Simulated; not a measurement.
# C$_{2}$H$_{8}$Si···NH$_{3}$···HF: what the fields show

Input

```
crystal:
  periodic: [false, false, false]
  atoms:
    - {symbol: Si, position_ang: [-1.448201, -0.188515, -0.352143]}
    - {symbol: C, position_ang: [-0.430890, -0.693011, -1.834135]}
    - {symbol: H, position_ang: [-1.007076, -0.983717, 0.841385]}
    - {symbol: H, position_ang: [-2.881732, -0.548747, -0.556778]}
    - {symbol: C, position_ang: [-1.276973, 1.630917, 0.026587]}
    - {symbol: H, position_ang: [2.037107, -0.488678, 2.640593]}
    - {symbol: N, position_ang: [1.858269, -0.834557, 1.705793]}
    - {symbol: H, position_ang: [2.075389, 0.279937, 0.574046]}
    - {symbol: F, position_ang: [2.133590, 0.945297, -0.131428]}
    - {symbol: H, position_ang: [0.611426, -0.401686, -1.682341]}
    - {symbol: H, position_ang: [-0.793435, -0.190288, -2.734496]}
    - {symbol: H, position_ang: [-0.479312, -1.770370, -2.008064]}
    - {symbol: H, position_ang: [-1.823972, 1.906789, 0.930926]}
    - {symbol: H, position_ang: [-1.666989, 2.231112, -0.799536]}
    - {symbol: H, position_ang: [-0.221224, 1.881292, 0.157292]}
    - {symbol: H, position_ang: [2.429606, -1.658605, 1.564423]}
    - {symbol: H, position_ang: [0.884416, -1.117072, 1.657974]}
basis:
  gaussian: {orbitals: def2-TZVPP}
hamiltonian: {xc: pbe0, dispersion: d4}
output: {orbitals: {seedname: orbitals}}
```

Run with:

```sh
dft run in.yaml --threads 4 --pin off --events-out ev --progress --plain --max-ram 46080MiB --backend cuda --devices 0, --max-vram 37GiB
```

The reactant side of a reaction path; geometry: PBE0-D4/def2-TZVP.

Computed with RKS PBE0-D4/def2-TZVPP.

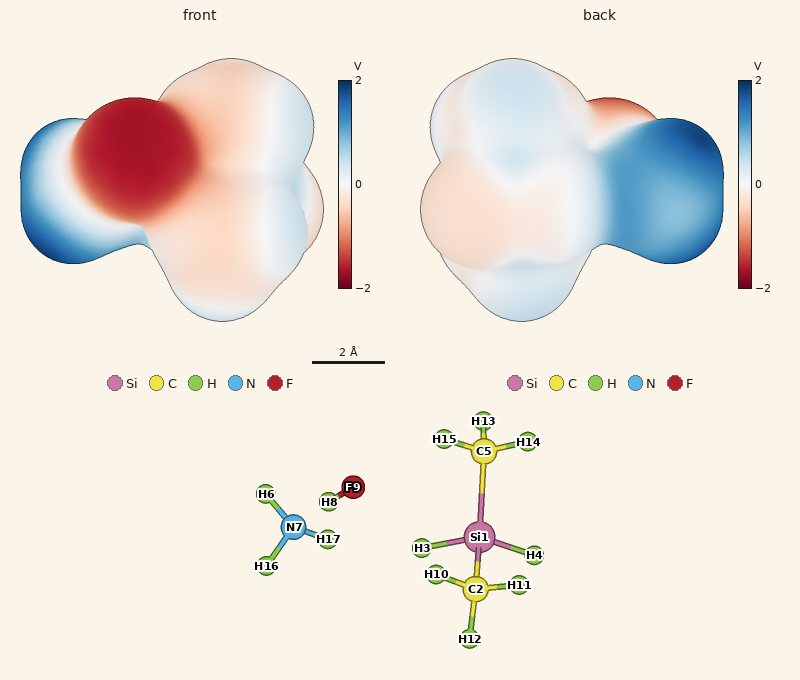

Figure 1. The molecular electrostatic potential painted on the density surface at 0.001 e/bohr³, seen from the front and from behind; the colour scale runs from red (negative) to blue (positive). The bare structure is drawn below in the same view.

### Describe the electrostatic potential map.

The most negative region (about −1.7 V) lies over F9, the most positive (about +1.8 V) over H6 and H16.

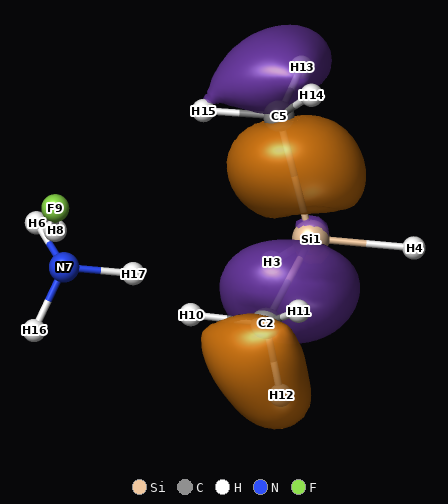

Figure 2. The HOMO at ±0.15 Å⁻³ᐟ² (orange and purple are the two phases), seen at a tilt.

### Describe this orbital and give its energy.

By Hirshfeld shares it lies mainly on C5 (about 30 %), Si1 (about 25 %) and C2 (about 25 %). Its energy is −8.66 eV.

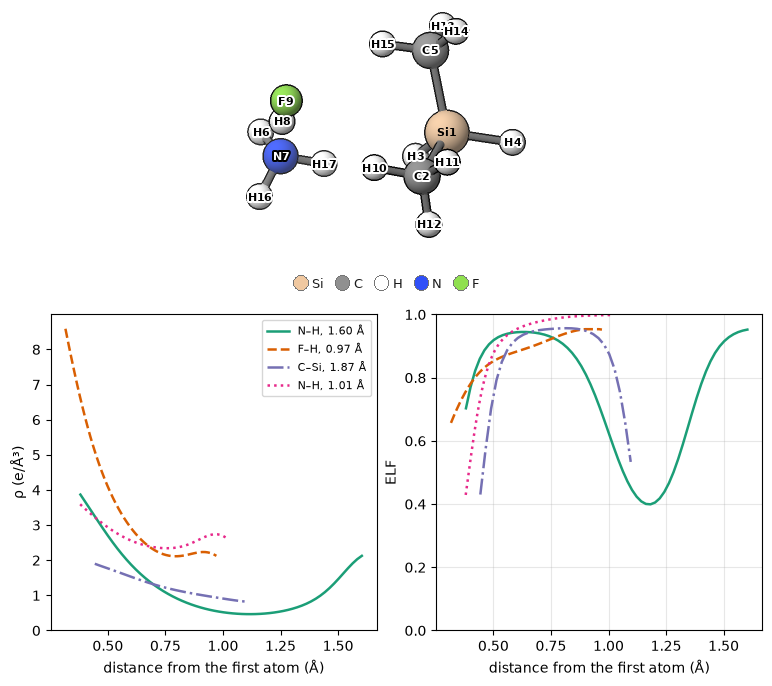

Figure 3. Total electron density and ELF along straight lines between neighbouring atoms. The curves leave out the atomic cores. The structure is drawn too.

### Compare the contacts.

N7···H8 (1.60 Å): the density falls to about 0.47 e/Å³ on the way; the ELF peaks at about 0.95 between the atoms; by its geometry a hydrogen bond between the two molecules, with no shared pair.
F–H (0.97 Å): ρ at the midpoint is about 4.3 e/Å³; the ELF climbs to about 0.95 towards the hydrogen, as it does in any bond to H; a covalent bond by its length.
C–Si (1.87 Å): ρ is about 0.98 e/Å³ halfway; the ELF peaks at about 0.95 between the atoms, as expected for localised, covalent bonding.
N–H (1.01 Å): ρ is about 2.9 e/Å³ halfway; the ELF climbs to about 1 towards the hydrogen; a covalent bond by its length.

Timing: the PBE0-D4/def2-TZVPP run behind this (17 atoms in its input) took 2.8 s on one NVIDIA H100 GPU, with 4 threads of AMD EPYC 7R13. The host and GPU were shared, so the time is rough. The program was a development build.
